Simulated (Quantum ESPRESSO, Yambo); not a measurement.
# BiTeI (1T monolayer (Janus)): G0W0 with Yambo, start to end, part 3 of 3

Aim: the G0W0 gap of BiTeI (1T monolayer (Janus)) on PBE, step by step.

Quantum ESPRESSO 7.5 and Yambo 5.3.0; PBE and many-body steps on it, plane waves. Known limits of the many-body steps: not at the basis limit; no spin-orbit coupling.

So far. Step 3 (Bands along the symmetry lines): The gap is 1.524 eV, −0.010 eV from the run before at this level. Step 4 (Empty states on the mesh, 6×6×1 mesh, 163 bands): On this mesh the gap is 1.556 eV.

### Step 6. Screening and self-energy, 6×6×1 mesh, 163 bands, screening to 108.8 eV

G0W0 replaces the xc potential by the self-energy, built once from these orbitals. Only a window of levels is corrected, while the sums run over the empty bands that the input names.

This step: G0W0 on PBE, plane waves, norm-conserving pseudopotentials.

File gw1.in:

```
HF_and_locXC
gw0
dyson
ppa
em1d
rim_cut
rim_w
RandQpts= 3000000
RandGvec= 100 RL
CUTGeo= "slab z"
RandGvecW= 9 RL
EXXRLvcs= 88 Ry
VXCRLvcs= 352 Ry
Chimod= "HARTREE"
% BndsRnXp
 1 | 163 |
%
NGsBlkXp= 8 Ry
% LongDrXp
 1 | 1 | 0 |
%
% GbndRnge
 1 | 163 |
%
DysSolver= "n"
ExtendOut
PPAPntXp= 27.21138 eV
% QPkrange
 2 | 2 | 35 | 38 |
 1 | 1 | 35 | 38 |
%
```

The run is started by

```sh
$ OMP_NUM_THREADS=2 mpirun -n 4 yambo -F gw1.in -J gw1 -C gw1 > gw1.log
```

What it wrote:

```text
 Yambo, version 5.3.0

 [02] CORE Variables Setup
 =========================

  [... cell, symmetries and grids as in the set-up ...]

  [02.05] Energies & Occupations
  ==============================

  [X] === General ===
  [X] Electronic Temperature                        :  0.000000  0.000000 [eV K]
  [X] Bosonic    Temperature                        :  0.000000  0.000000 [eV K]
  [X] Finite Temperature mode                       : no
  [X] El. density                                   :  0.26517E+24 [cm-3]
  [X] Fermi Level                                   : -0.008867 [eV]

  [X] === Gaps and Widths ===
  [X] Conduction Band Min                           :  1.555872 [eV]
  [X] Valence Band Max                              :  0.000000 [eV]
  [X] Filled Bands                                  :   36
  [X] Empty Bands                                   :   37  163
  [X] Direct Gap                                    :  1.914790 [eV]
  [X] Direct Gap localized at k                     :  1
  [X] Indirect Gap                                  :  1.555872 [eV]
  [X] Indirect Gap between kpts                     :  2  1
  [X] Last valence band width                       :  0.645333 [eV]
  [X] 1st conduction band width                     :  1.414338 [eV]

 [03] Transferred momenta grid and indexing
 ==========================================

 IBZ Q-points                                      :   7
 BZ  Q-points                                      :   36

 K/Q-points units:
 rlu = crystal or reduced units; cc = cartesian coordinates; iku = interal k-units

 Q [1]          [rlu]:  0.000000  0.000000  0.000000
 Q [2]          [rlu]: -0.80264E-18  0.16667       0.0000
 Q [3]          [rlu]: -0.16053E-17  0.33333       0.0000
 Q [4]          [rlu]:  0.24079E-17 -0.50000       0.0000
 Q [5]          [rlu]:  0.166667  0.166667  0.000000
 Q [6]          [rlu]:  0.166667  0.333333  0.000000
 Q [7]          [rlu]:  0.333333  0.333333  0.000000

 [04] Coloumb potential Random Integration (RIM)
 ===============================================

 Performing RIM of v_slab

  [04.01] RIM initialization
  ==========================

  * Diagonal components only detected *

  8 x (sBL volume)        :  0.030083 [a.u.]
  sBZ random points       :  3000000
  Points outside the sBZ  :  24001124
  RL volume               :  0.135374 [a.u.]
  Integrated volume       :  0.135368 [a.u.]

  [04.02] RIM integrals
  =====================

  Gamma point sphere radius             :  0.033941 [a.u.]
  Points outside the sphere             :  2398760
  [Int_sBZ(q=0) 1/q^2]*(Vol_sBZ)^(-1/3) =:  7.437435
                                 should be <:  7.795600

  Summary of Coulomb integrals for non-metallic bands |Q|[au] RIM/Bare

  Q [1] 0.100000E-4 0.954056 * Q [2] 0.144551 0.974944
  Q [5] 0.250370 1.017279 * Q [3] 0.289102 1.019021
  Q [6] 0.382446 1.016144 * Q [4] 0.433653 1.013957
  Q [7] 0.500739 1.010902
  Non-periodic chartesian directions : none
  Optical renormalization            :  30.23562 [au]
  Polarizability dimension           : length

 [05] Coloumb potential CutOffslab
 =================================

 Cut directionsZ
 Slab Cutoff:Z
 Symmetry test passed : yes

 [06] Dipoles
 ============

  [06.01] Setup: observables and procedures
  =========================================

  [WARNING] [x,Vnl] slows the Dipoles computation. To neglect it rename the ns.kb_pp file

 [07] Dynamic Dielectric Matrix (PPA)
 ====================================

 [WR./gw1//ndb.pp]---------------------------------------------------------------
  Brillouin Zone Q/K grids (IBZ/BZ)                :    7   36    7   36
  RL vectors                                       :  29705 [WF]
  Coulomb cutoff potential                         : slab z
  Electronic Temperature                           :  0.000000 [K]
  Bosonic    Temperature                           :  0.000000 [K]
  PPA    diel. fun.  energies                      : Perdew, Burke & Ernzerhof(X)+Perdew, Burke & Ernzerhof(C)
  wavefunctions                                    : Perdew, Burke & Ernzerhof(X)+Perdew, Burke & Ernzerhof(C)
  Global Gauge                                     : length
  X matrix size                                    :   711
  X band range                                     :    1  163
  X e/h energy range                               : -1.000000 -1.000000 [eV]
  X Time ordering                                  : R
  X Hxc Kernel                                     : HARTREE
  X Drude frequency                                :  0.000000  0.000000
  X poles                                          :  100.0000 [o/o]
  RL vectors in the sum                            :  29705
  [r,Vnl] included                                 : yes
  Field direction                                  :  0.707107E-5  0.707107E-5   0.00000
  BZ energy Double Grid                            : no
  BZ energy DbGd points                            : 0
  BZ Q point size factor                           : -1.000000
  X Optical Averaged directions                    : none

 [08] Local Exchange-Correlation + Non-Local Fock
 ================================================

 [VXC] Plane waves :  203983
 [EXS] Plane waves :  25543

 QP @ state[ 1 ] K range:  1  2
 QP @ state[ 1 ] b range:   35   38

 [xc] Functional : Perdew, Burke & Ernzerhof(X)+Perdew, Burke & Ernzerhof(C)
 [xc] LIBXC used to calculate xc functional
  PP Number of Atomic Species                      :  3
  NLCC RL compoments                               :  203983
  PP Number of Atomic Species                      :  3
  NLCC RL compoments                               :  203983

 [xc] E_xc :  -59.21646 [Ha]
      E_xc :  -118.4329 [Ry]

  Local XC kind (lXC) : Perdew, Burke & Ernzerhof(X)+Perdew, Burke & Ernzerhof(C)
  Non-Local XC kind (nlXC) : Hartree-Fock

  Corrections @ K [1] :  [eV]
 <35|nlXC|35> = -14.88473  0.67431E-17 <35|lXC|35> = -12.99235 -0.94408E-16
 <36|nlXC|36> = -14.88473  0.51273E-17 <36|lXC|36> = -12.99236  0.31492E-30
 <37|nlXC|37> = -8.115718 -0.11185E-17 <37|lXC|37> = -11.21478  0.18882E-15
 <38|nlXC|38> = -8.835322 -0.17279E-18 <38|lXC|38> = -12.04238 -0.37763E-15

  Corrections @ K [2] :  [eV]
 <35|nlXC|35> = -15.22354 -0.92836E-17 <35|lXC|35> = -13.12758  0.94408E-16
 <36|nlXC|36> = -14.44124  0.31454E-17 <36|lXC|36> = -12.85971  0.23602E-16
 <37|nlXC|37> = -8.188241 -0.17816E-17 <37|lXC|37> = -11.36219  0.94408E-16
 <38|nlXC|38> = -8.922278  0.10036E-17 <38|lXC|38> = -12.30015 -0.15341E-15

 [09] Dyson equation: Newton solver
 ==================================

  [09.01] RIM-W interpolation
  ===========================

  [WARNING] RIM-W works only for 2D semiconductors with slab cutoff
  Found compatible q grid: 2D
  q_min[ 1 ]:  0.16667      0.12899E-11   0.0000     [rlu]
   0.166667  0.083333  0.000000 [iku]
  q_min[ 2 ]:  0.80264E-18  0.16667       0.0000     [rlu]
  -0.13043E-10  0.16667       0.0000     [iku]
  G-vectors :   9
  G-vectors loaded:   61
  Number of interpolated frequencies:  2

  Evaluating coefficients q = 0
  Evaluating coefficients q = 0

  [09.02] RIM-W integrals
  =======================

  8 x (sBL volume)        :  0.030083 [a.u.]
  sBZ random points       :  3000000
  Points outside the sBZ  :  24001124
  RL volume               :  0.135374 [a.u.]
  Integrated volume       :  0.135368 [a.u.]

  [09.03] RIM integrals
  =====================

  Comparison between head Wc = W - v averages: < Wc > [au] RIM-W/RIM

   < -Wc [Q = 1] > 0.302391E-1 0.416618E-4 * < -Wc [Q = 2] > 0.005392 0.005256
   < -Wc [Q = 3] > 0.001074 0.001057 * < -Wc [Q = 4] > 0.375942E-3 0.372609E-3
   < -Wc [Q = 5] > 0.001540 0.001512 * < -Wc [Q = 6] > 0.522471E-3 0.516988E-3
   < -Wc [Q = 7] > 0.249549E-3 0.247441E-3

  Comparison between head Wc = W - v averages: < Wc > [au] RIM-W/RIM

   < -Wc [G = 1,G`=0] > 0.302391E-1 0.416618E-4 * < -Wc [G = 2,G`=0] >-0.001415 0.000000
   < -Wc [G = 3,G`=0] >-0.001416 0.000000 * < -Wc [G = 4,G`=0] >-0.463506E-4  0.00000
   < -Wc [G = 5,G`=0] >-0.463221E-4  0.00000 * < -Wc [G = 6,G`=0] > 0.130362E-3  0.00000
   < -Wc [G = 7,G`=0] > 0.130335E-3  0.00000 * < -Wc [G = 8,G`=0] >-0.953980E-5         NaN
   < -Wc [G = 9,G`=0] >-0.953919E-5  0.00000

 [10] G0W0 (W PPA)
 =================

 [  GW  ] Bands range     :    1  163
 [GW/PPA] G damping       :  0.100000 [eV]

 QP @ state[ 1 ] K range:  1  2
 QP @ state[ 1 ] b range:   35   38

  Sc/G bands                                       :    1  163
  Sc/G damping                                     :  0.100000 ev
  Sc bands terminator                              : no
  Sx RL components                                 :  25543

  QP @ state[ 1 ] K range                          :  1  2
  QP @ state[ 1 ] b range                          :   35   38
  GF energies kind                                 : Perdew, Burke & Ernzerhof(X)+Perdew, Burke & Ernzerhof(C)
  GF WF`s kind                                     : Perdew, Burke & Ernzerhof(X)+Perdew, Burke & Ernzerhof(C)
  Xs energies kind                                 : Perdew, Burke & Ernzerhof(X)+Perdew, Burke & Ernzerhof(C)
  Xs WF`s kind                                     : Perdew, Burke & Ernzerhof(X)+Perdew, Burke & Ernzerhof(C)

 [14] Game Over & Game summary
```

Numbers from this step:

```yaml
g0w0_gap_on_the_points_computed: 2.488 eV
starting_gap_on_the_mesh: 1.556 eV
k_of_the_valence_top: 0, 0.1667, 0
k_of_the_conduction_bottom: 0, 0, 0
least_direct_g0w0_gap_on_the_computed_points: 2.903 eV
z_at_the_valence_top: 0.7551
z_at_the_conduction_bottom: 0.7695
```

The gap on the mesh goes from 1.56 eV to 2.49 eV, a correction of +0.93 eV. The start differs from the 1.53 eV found before because the two sample other k points.

Limits: finite bands, cutoff and mesh; no spin-orbit coupling. v1 is the top filled band, c1 the lowest empty one. The levels before and after the correction (eV, zero at the valence-band top of each column):

```csv
,conduction bottom,valence top
Kohn-Sham,1.56,0.00
G0W0,2.49,0.00
```

```csv
,level,energy (eV)
Kohn-Sham,Γ v2-v1,-0.359
Kohn-Sham,Γ c1,1.556
Kohn-Sham,Γ c2,2.290
Kohn-Sham,(0 0.167 0) v2,-0.391
Kohn-Sham,(0 0.167 0) v1,0.000
Kohn-Sham,(0 0.167 0) c1,2.006
Kohn-Sham,(0 0.167 0) c2,2.649
G0W0,Γ v2-v1,-0.415
G0W0,Γ c1,2.488
G0W0,Γ c2,3.319
G0W0,(0 0.167 0) v2,-0.464
G0W0,(0 0.167 0) v1,0.000
G0W0,(0 0.167 0) c1,2.974
G0W0,(0 0.167 0) c2,3.723
```

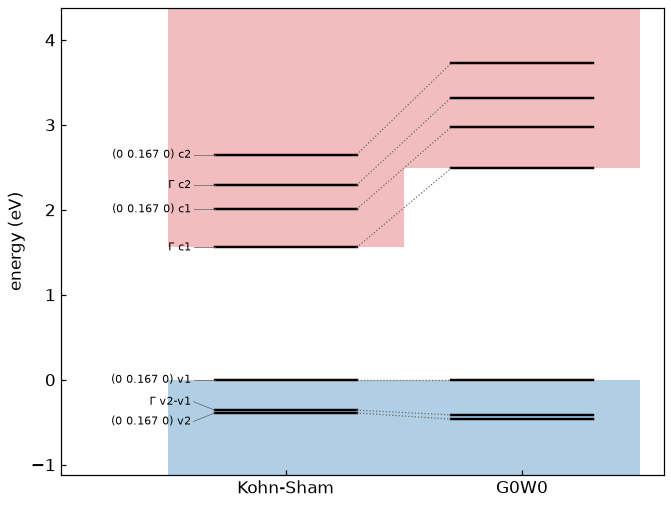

Levels before and after the correction. Shaded: valence and conduction bands.

### Step 7. Where the time went

Times are wall times on the hardware named with each run, good to a factor of about two.

```csv
step,time,memory (GiB)
ground state,40 s,2.1
bands along the symmetry lines,16 s,1.9
empty states on the mesh,62 s,2
```

### Step 8. What came out

```json
{
  "PBE gap": "1.52 eV, indirect",
  "G0W0 gap on the mesh": "2.49 eV",
  "G0W0 gap over the zone (rigid shift)": "2.46 eV",
  "GW settings": "6×6×1 mesh, 163 bands, screening to 108.8 eV, Godby-Needs plasmon pole",
  "known limits": "not at the basis limit; no spin-orbit coupling"
}
```

What this shows: G0W0 moves the gap on the mesh from 1.56 eV to 2.49 eV (+0.93 eV), with Z of 0.76 and 0.77 at the edges. The mesh misses the band edges by 0.03 eV in all; a rigid shift gives 2.46 eV for the zone. Only 2 of the mesh's irreducible points were corrected, so a valley elsewhere could overtake. The dearest step here is «screening and self-energy». Bands and cutoff are finite, so the gap is not at the basis limit. The miss can reach some tenths of an eV and take either sign; the mesh is an error of its own. In the G0W0 run levels were corrected at 2 k points alone, so a gap called «on the mesh» is the least over those, and an edge elsewhere would be missed. Where an edge is built on 6p states of lead, bismuth or thallium, scalar-relativistic gaps usually stand too wide, by a few tenths to over one eV. The many-body steps are scalar-relativistic: spin-orbit coupling is not in them.

[Paths, hosts, dates, memory and timing lines, banners, echoed tables and standing remarks are left out of the program output.]

[Logs are printed without paths, hosts, clocks, repeated set-up lines and the standing remarks that a program may print on its own settings, such as how far it seeks lower states.]

[Runs of the session that timed out or met a known fault of the program may be left out.]

[Hosts, paths, dates, database ids (printed as entryN), source tags and the programs' standing remarks are cut or masked in the printed files.]
